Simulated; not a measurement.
# Structure: Free-standing triangular Fe monolayer, spacing 2.52 A

Free-standing triangular Fe monolayer, spacing 2.52 A; a = 2.520 Å in the plane. The atoms were relaxed with PBE.

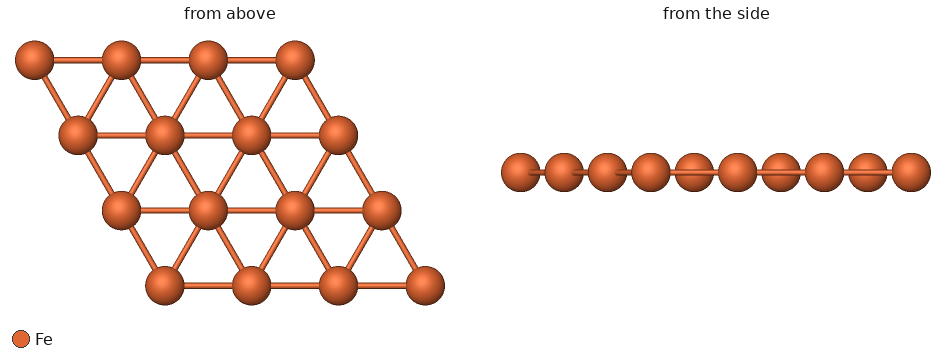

All atoms lie in one plane. Around each Fe lie six Fe, 2.52 Å away.

The run (relaxation of atoms, PBE, spin-polarised, Fe, 1 atom, k-mesh 16×16×1, cutoff 420 eV) took 1.2 s on 4 threads of Arm Neoverse V2, shared host.
